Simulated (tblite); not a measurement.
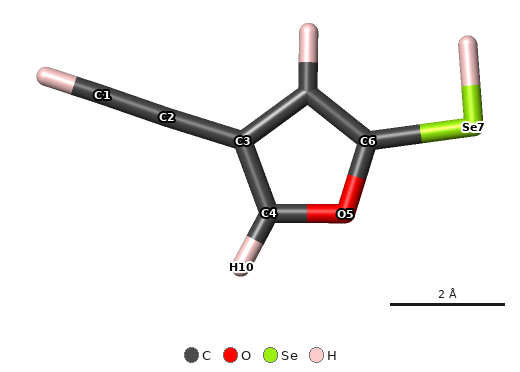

Fig. 1: The input geometry (stick view, seen on its broad side; atoms are numbered from 1 in the order of the input). Bond lengths as drawn: C–C 1.20 to 1.43 Å, C–H 1.05 to 1.07 Å, C–O 1.34 to 1.35 Å, C–Se 1.89 Å and H–Se 1.45 Å.

# Run report: C6H4OSe, nudged elastic band

C6H4OSe, computed with GFN2-xTB climbing-image nudged elastic band, gas phase (tblite 0.8.0).

The input
```
{"job": {"xc": "GFN2-xTB", "basis": "xTB", "kind": "neb"}, "charge": 0, "multiplicity": 1}
C     -3.145799     0.347774     0.152691
C     -1.984777     0.077043     0.015921
C     -0.613183    -0.203591    -0.124736
C     -0.040508    -1.289063    -0.730416
O      1.301394    -1.208400    -0.667833
C      1.595486    -0.068303    -0.020271
Se     3.439710     0.268038     0.193838
C      0.467063     0.602287     0.344136
H     -4.164488     0.570078     0.264783
H     -0.467280    -2.142372    -1.218171
H      3.216236     1.512747     0.895611
H      0.397344     1.533077     0.868419
```

The first line tells a small driver script what to run in tblite; the rest is the geometry in Å.

Machine: 1 CPU thread, shared host.

Launch command:
```bash
OMP_NUM_THREADS=1 python <driver script> task.json out
```

Output
```
image   E - E0 / eV
  0       0.0000
  1       0.0288
  2       0.0630
  3       0.0733
  4       0.0467
  5       0.0126
  6      -0.0014
```

Results in brief

```csv
quantity,value
outcome,converged
forward barrier,0.073 eV
wall time,1.9 s
peak memory,0.19 GiB
```

Hardware used: one thread of AMD EPYC 7B13. The machine was shared with other jobs.
